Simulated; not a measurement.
# An F vacancy in perovskite CsCaF3, 39 atoms, charge 0, part 2 of 2

PAW. The steps go on from the part before.

## Step 4: Elastic band between the two sites

in.yaml reads:

```yaml
crystal:
  lattice:
    - [8.988828, 0.000000, 0.000000]
    - [0.000000, 8.988828, 0.000000]
    - [0.000000, 0.000000, 8.988828]
  atoms:
    - { symbol: Cs, position: [0.999256, 0.000325, 0.999515] }
    - { symbol: Cs, position: [0.994926, 0.996053, 0.500187] }
    - { symbol: Cs, position: [0.999615, 0.500603, 0.999618] }
    - { symbol: Cs, position: [0.994865, 0.504643, 0.499926] }
    - { symbol: Cs, position: [0.499280, 0.000585, 0.000020] }
    - { symbol: Cs, position: [0.503524, 0.996283, 0.499729] }
    - { symbol: Cs, position: [0.498991, 0.500370, 0.999977] }
    - { symbol: Cs, position: [0.503616, 0.504600, 0.499673] }
    - { symbol: Ca, position: [0.249047, 0.250333, 0.248243], spin: 0.5 }
    - { symbol: Ca, position: [0.249332, 0.250583, 0.751352], spin: 0.5 }
    - { symbol: Ca, position: [0.249284, 0.750443, 0.249671] }
    - { symbol: Ca, position: [0.249303, 0.750528, 0.749940] }
    - { symbol: Ca, position: [0.749247, 0.250380, 0.249646] }
    - { symbol: Ca, position: [0.749193, 0.250478, 0.749997] }
    - { symbol: Ca, position: [0.749258, 0.750363, 0.248850] }
    - { symbol: Ca, position: [0.749018, 0.750482, 0.750710] }
    - { symbol: F, position: [0.249322, 0.250192, 0.999862] }
    - { symbol: F, position: [0.249372, 0.750193, 0.999779] }
    - { symbol: F, position: [0.249471, 0.750319, 0.499801] }
    - { symbol: F, position: [0.748943, 0.249914, 0.999805] }
    - { symbol: F, position: [0.749614, 0.250322, 0.499802] }
    - { symbol: F, position: [0.749082, 0.750692, 0.999811] }
    - { symbol: F, position: [0.748958, 0.750273, 0.499778] }
    - { symbol: F, position: [0.999516, 0.250419, 0.247800] }
    - { symbol: F, position: [0.999595, 0.250423, 0.751445] }
    - { symbol: F, position: [0.999159, 0.750037, 0.249261] }
    - { symbol: F, position: [0.999093, 0.750431, 0.750285] }
    - { symbol: F, position: [0.498785, 0.250046, 0.248756] }
    - { symbol: F, position: [0.498893, 0.250554, 0.751249] }
    - { symbol: F, position: [0.499341, 0.750506, 0.249202] }
    - { symbol: F, position: [0.499307, 0.750486, 0.750508] }
    - { symbol: F, position: [0.249143, 0.000679, 0.248257] }
    - { symbol: F, position: [0.249007, 0.000893, 0.751141] }
    - { symbol: F, position: [0.249750, 0.499976, 0.248674] }
    - { symbol: F, position: [0.249384, 0.500190, 0.751375] }
    - { symbol: F, position: [0.749278, 0.000227, 0.249625] }
    - { symbol: F, position: [0.749595, 0.000324, 0.750161] }
    - { symbol: F, position: [0.748778, 0.500470, 0.248968] }
    - { symbol: F, position: [0.749426, 0.500577, 0.750663] }
  symmetry: { detect: false }
kpoints:
  mp_grid: { grid: [1, 1, 1], shift: [0.25, 0.25, 0.25] }
hamiltonian:
  xc: pbesol
magnetization:
  spin_polarized: true
scf:
  occupations: { method: fermi_dirac, width: 0.01 }
neb:
  images: 5
  f_tol: 0.06
  max_iterations: 90
  relax_end_points: true
  final_atoms:
    - { symbol: Cs, position: [0.999256, 0.000325, 0.999515] }
    - { symbol: Cs, position: [0.994926, 0.996053, 0.500187] }
    - { symbol: Cs, position: [0.999615, 0.500603, 0.999618] }
    - { symbol: Cs, position: [0.994865, 0.504643, 0.499926] }
    - { symbol: Cs, position: [0.499280, 0.000585, 0.000020] }
    - { symbol: Cs, position: [0.503524, 0.996283, 0.499729] }
    - { symbol: Cs, position: [0.498991, 0.500370, 0.999977] }
    - { symbol: Cs, position: [0.503616, 0.504600, 0.499673] }
    - { symbol: Ca, position: [0.249047, 0.250333, 0.248243], spin: 0.5 }
    - { symbol: Ca, position: [0.249332, 0.250583, 0.751352], spin: 0.5 }
    - { symbol: Ca, position: [0.249284, 0.750443, 0.249671] }
    - { symbol: Ca, position: [0.249303, 0.750528, 0.749940] }
    - { symbol: Ca, position: [0.749247, 0.250380, 0.249646] }
    - { symbol: Ca, position: [0.749193, 0.250478, 0.749997] }
    - { symbol: Ca, position: [0.749258, 0.750363, 0.248850] }
    - { symbol: Ca, position: [0.749018, 0.750482, 0.750710] }
    - { symbol: F, position: [0.249322, 0.250192, 0.999862] }
    - { symbol: F, position: [0.249372, 0.750193, 0.999779] }
    - { symbol: F, position: [0.249471, 0.750319, 0.499801] }
    - { symbol: F, position: [0.748943, 0.249914, 0.999805] }
    - { symbol: F, position: [0.749614, 0.250322, 0.499802] }
    - { symbol: F, position: [0.749082, 0.750692, 0.999811] }
    - { symbol: F, position: [0.748958, 0.750273, 0.499778] }
    - { symbol: F, position: [0.999516, 0.250419, 0.247800] }
    - { symbol: F, position: [0.999595, 0.250423, 0.751445] }
    - { symbol: F, position: [0.999159, 0.750037, 0.249261] }
    - { symbol: F, position: [0.999093, 0.750431, 0.750285] }
    - { symbol: F, position: [0.250000, 0.250000, 0.500000] }
    - { symbol: F, position: [0.498893, 0.250554, 0.751249] }
    - { symbol: F, position: [0.499341, 0.750506, 0.249202] }
    - { symbol: F, position: [0.499307, 0.750486, 0.750508] }
    - { symbol: F, position: [0.249143, 0.000679, 0.248257] }
    - { symbol: F, position: [0.249007, 0.000893, 0.751141] }
    - { symbol: F, position: [0.249750, 0.499976, 0.248674] }
    - { symbol: F, position: [0.249384, 0.500190, 0.751375] }
    - { symbol: F, position: [0.749278, 0.000227, 0.249625] }
    - { symbol: F, position: [0.749595, 0.000324, 0.750161] }
    - { symbol: F, position: [0.748778, 0.500470, 0.248968] }
    - { symbol: F, position: [0.749426, 0.500577, 0.750663] }
```

Command:

```console
$ dft run in.yaml --threads 8 --pin off --max-ram 118750MiB --runs-dir r --events-out ev --progress --plain --backend cuda --devices 0, --max-vram 170GiB
```

Only the run's report was kept, not its log:

```
                           item             value
                    plane waves             14147
                       k points                 1
                          bands               196
                      electrons               313
SCF iterations of the last step                 8
               free energy (eV)       -77513.5983
        E at zero smearing (eV)       -77513.5983
              Fermi energy (eV)             9.092
             magnetisation (μB)             1.000
           largest force (eV/Å)  0.029 on atom 32
```

Run time: 23 s. Hardware: 1 × NVIDIA GB200 with 8 threads of Arm Neoverse-V2, shared host; peak host memory 2.4 GiB.

Images of the final band:

```csv
image,path (Å),energy (eV),F28: x,y,z (Å)
0,0.00,0.000,4.484,2.252,2.233
1,0.60,0.166,4.374,2.256,2.758
2,1.20,0.788,4.077,2.257,3.263
3,1.80,1.299,3.704,2.256,3.709
4,2.40,0.787,3.257,2.257,4.083
5,3.00,0.165,2.752,2.256,4.379
6,3.61,0.000,2.228,2.251,4.491
```

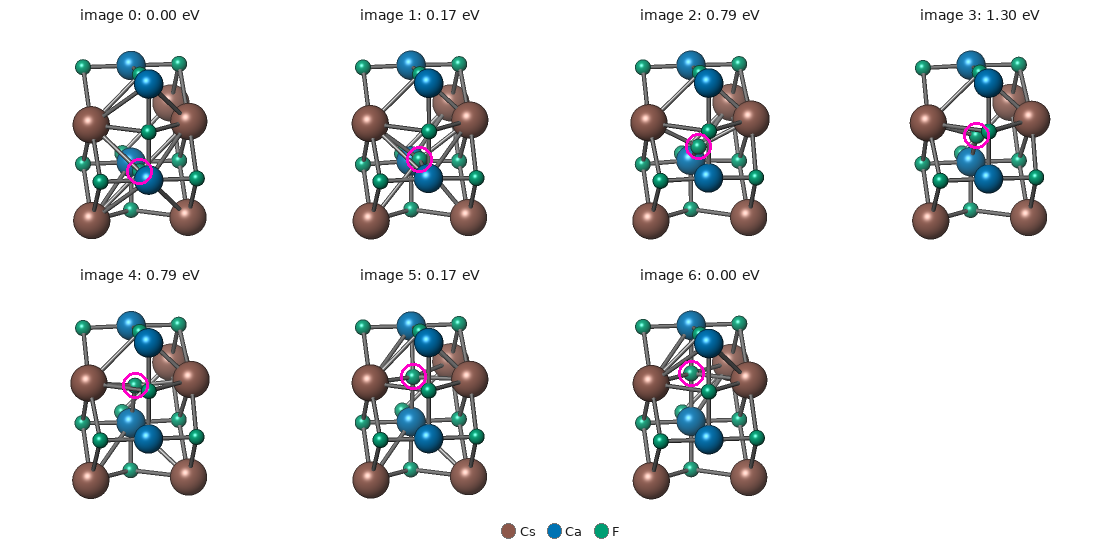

The atoms about the path in each image; F28 is ringed.

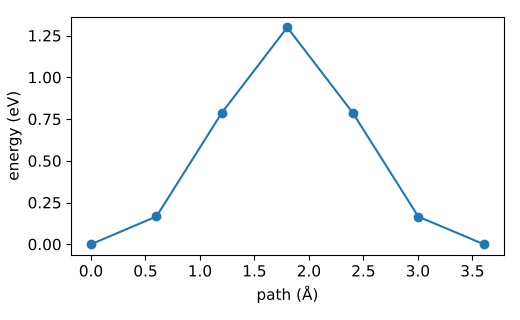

Energy along the path.

At the highest image the nearest atoms to F28 are Ca9 at 2.12 Å, Cs8 at 2.69 Å, Cs6 at 2.70 Å, F34 at 3.11 Å, F32 at 3.12 Å.

The barrier read from these images is 1.30 eV, at the single k point (¼, ¼, ¼) in a cell of 39 atoms.

## Step 5: HSE06 single point

in.yaml reads:

```yaml
crystal:
  lattice:
    - [8.988828, 0.000000, 0.000000]
    - [0.000000, 8.988828, 0.000000]
    - [0.000000, 0.000000, 8.988828]
  atoms:
    - { symbol: Cs, position: [0.998617, 0.001364, 0.999220] }
    - { symbol: Cs, position: [0.993899, 0.995950, 0.498867] }
    - { symbol: Cs, position: [0.998598, 0.499455, 0.999202] }
    - { symbol: Cs, position: [0.994123, 0.504539, 0.498665] }
    - { symbol: Cs, position: [0.498321, 0.995943, 0.994469] }
    - { symbol: Cs, position: [0.505642, 0.981831, 0.506241] }
    - { symbol: Cs, position: [0.498119, 0.504541, 0.994697] }
    - { symbol: Cs, position: [0.506275, 0.519190, 0.506866] }
    - { symbol: Ca, position: [0.245582, 0.250432, 0.246145], spin: 0.5 }
    - { symbol: Ca, position: [0.251692, 0.250371, 0.749606], spin: 0.5 }
    - { symbol: Ca, position: [0.246958, 0.750397, 0.247538] }
    - { symbol: Ca, position: [0.247539, 0.750339, 0.748199] }
    - { symbol: Ca, position: [0.749013, 0.250370, 0.252280] }
    - { symbol: Ca, position: [0.749528, 0.250332, 0.750102] }
    - { symbol: Ca, position: [0.747615, 0.750340, 0.248131] }
    - { symbol: Ca, position: [0.751301, 0.750383, 0.751871] }
    - { symbol: F, position: [0.241115, 0.250523, 0.994069] }
    - { symbol: F, position: [0.248097, 0.750455, 0.997093] }
    - { symbol: F, position: [0.245950, 0.750246, 0.498213] }
    - { symbol: F, position: [0.747818, 0.250234, 0.001759] }
    - { symbol: F, position: [0.757905, 0.250360, 0.500309] }
    - { symbol: F, position: [0.749363, 0.750403, 0.999908] }
    - { symbol: F, position: [0.754608, 0.750479, 0.500003] }
    - { symbol: F, position: [0.993490, 0.250520, 0.241665] }
    - { symbol: F, position: [0.001182, 0.250218, 0.748435] }
    - { symbol: F, position: [0.996513, 0.750449, 0.248675] }
    - { symbol: F, position: [0.999328, 0.750410, 0.749938] }
    - { symbol: F, position: [0.412026, 0.250958, 0.412584] }
    - { symbol: F, position: [0.499729, 0.250363, 0.758445] }
    - { symbol: F, position: [0.497638, 0.750245, 0.246519] }
    - { symbol: F, position: [0.499428, 0.750470, 0.755186] }
    - { symbol: F, position: [0.242282, 0.000182, 0.242895] }
    - { symbol: F, position: [0.248846, 0.001316, 0.743147] }
    - { symbol: F, position: [0.242164, 0.500695, 0.242781] }
    - { symbol: F, position: [0.248948, 0.499414, 0.743109] }
    - { symbol: F, position: [0.742604, 0.001309, 0.249412] }
    - { symbol: F, position: [0.750900, 0.999839, 0.751489] }
    - { symbol: F, position: [0.742566, 0.499420, 0.249528] }
    - { symbol: F, position: [0.750850, 0.500885, 0.751426] }
  symmetry: { detect: false }
kpoints:
  mp_grid: { grid: [1, 1, 1], shift: [0.25, 0.25, 0.25] }
hamiltonian:
  xc: hse06
magnetization:
  spin_polarized: true
scf:
  occupations: { method: fermi_dirac, width: 0.01 }
output:
  forces: true
  eigenvalues: true
  populations: true
  eigenstates: { kpoints: [[0.25, 0.25, 0.25]], e_range: [-6.0, 6.0], localisation: true }
```

Command:

```console
$ dft run in.yaml --threads 8 --pin off --max-ram 118750MiB --runs-dir r --events-out ev --progress --plain --backend cuda --devices 0, --max-vram 170GiB
```

Only the run's report was kept, not its log:

| item | value |
| --- | --- |
| plane waves | 14147 |
| k points | 1 |
| bands | 196 |
| electrons | 313 |
| SCF iterations | 25 |
| outer exchange loops | 2 |
| free energy (eV) | -78602.0919 |
| E at zero smearing (eV) | -78602.0919 |
| Fermi energy (eV) | 9.303 |
| magnetisation (μB) | 1.000 |
| largest force (eV/Å) | 0.104 on atom 10 |

Wall time 15 s (1 × NVIDIA GB200 with 8 threads of Arm Neoverse-V2, shared host); peak host memory 2.7 GiB.

The program warns that the k points sampled are too few to trust the gap.

At the single k point (¼, ¼, ¼) the filled levels end at 8.875 eV and the empty ones begin at 9.730 eV, a spacing of 0.86 eV.

Frontier states and how far they spread:

| level (eV) | spin | filling | atoms sharing it | main element | its share | largest atom |
| --- | --- | --- | --- | --- | --- | --- |
| 0.00 | up | 1.00 | 11.6 | F | 0.41 | Ca9 (0.16) |
| 0.86 | up | 0.00 | 12.4 | F | 0.39 | F28 (0.15) |
| 1.19 | down | 0.00 | 14.8 | F | 0.44 | Ca9 (0.13) |

Largest Löwdin moments: Ca9 +0.19, Ca13 +0.07, Ca10 +0.07, Cs4 +0.05, Cs7 +0.05, Cs6 +0.05.

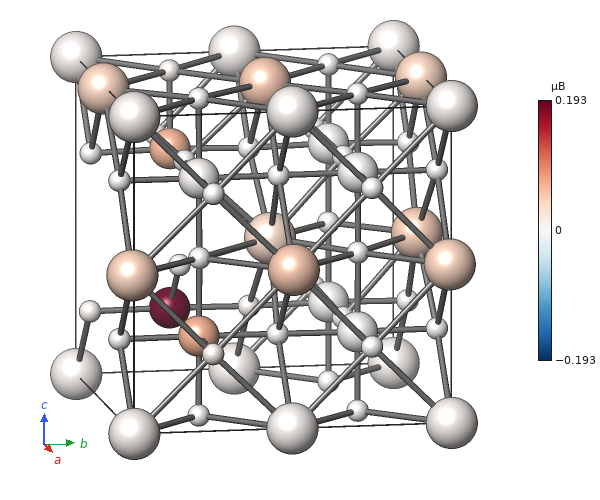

The cell with each atom coloured by its Löwdin moment.

## Step 6: Results

The summary covers parts 1 to 2.

```
                   level         time  top filled to lowest empty (eV)  moment (μB)
      PBEsol, relaxation  2.8 s (GPU)                             1.27         1.00
                   HSE06   13 s (GPU)                             1.92         1.00
HSE06, at the band's top   15 s (GPU)                             0.86         1.00
```

```
                   quantity                             value
                 relaxation  4 recorded steps, 0.11 eV gained
              largest shift                      0.09 Å (Cs8)
barrier forwards, backwards                     1.30, 1.30 eV
                       jump                       F by 3.19 Å
            band iterations                                 8
    top less start by HSE06                           1.63 eV
       largest local moment                    +0.19 μB on Ca
```

**In words.** Relaxation gains 0.11 eV, with shifts up to 0.09 Å (Cs8). The PBEsol barrier is 1.30 eV forwards and 1.30 eV back, about 50 times kT at 300 K. The cell's size and k points aren't converged for it. The top is a first-order saddle. On the same two geometries HSE06 gives 1.63 eV. At the same k points, PBEsol gives a spacing 0.65 eV smaller than the 1.92 eV of HSE06. In a defect cell this spacing can involve defect levels, so it need not be the gap.
